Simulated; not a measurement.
# The potential step between two gates: H-SiC-F chair bilayer, AA

Two oppositely charged gates put a neutral stack in a displacement field D. The voltage between them is D/ε₀ times an electrical distance, shorter than the real one because the stack screens.

How it was computed: unnamed code, plane waves with PAW datasets (the program's set soft_2), LDA; isolated slab, charged sheets 6 Å from the outer atoms behind model barriers, atoms held. Voltages count from the uncharged case.

| run | D/ε₀ (V/nm) | step in an electron's potential, upper less lower gate (eV) |
| --- | --- | --- |
| run 1 | −1.810 | −2.231 |
| run 2 | 0.000 | 0.000 |
| run 3 | 0.905 | 1.206 |
| run 4 | 1.810 | 2.437 |
| run 5 | 2.714 | 3.671 |
| run 6 | 3.619 | ? |

**Question.** What value belongs in the row marked “?”, and how far can the other rows tell?

A least-squares line through the 5 rows shown has slope 1.3059 and intercept 0.0714; no row lies more than 0.071 eV off it. The size of the slope, 1.306 nm, is the electrical distance; the sheets are 2.091 nm apart, and screening reaches beyond the outer atoms. At 3.619 it gives 1.3059 × 3.619 + 0.0714 = 4.797 eV, beyond the rows fitted. Rounding and scatter of the rows alone allow about ±0.091 eV there.

The run itself gives 4.908 eV: a miss of +0.111 eV, or 2.3 % of the value. Screening changes with the field.

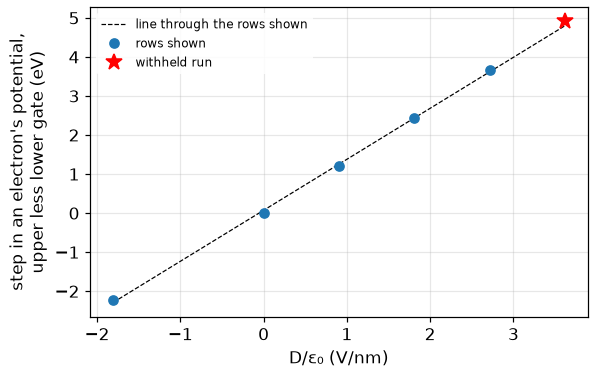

The fit and the withheld run.

**Limits.** The gates are model sheets, not atoms.

Wall times in the study that this comes from, which may hold more runs than are used here (LDA, SiHCF, 8 atoms, cutoff 420 eV), all on 4 threads of Intel Xeon Platinum 8375C at 2.90GHz (Ice Lake), shared host:

| run | k-mesh | runs | wall time |
| --- | --- | --- | --- |
| cell relaxation | 12×12×1 | 1 | 38 s |
| SCF, bands and DOS | 30×30×1 | 3 | 29 to 33 s each |
| SCF and bands | 30×30×1 | 3 | 30 s each |
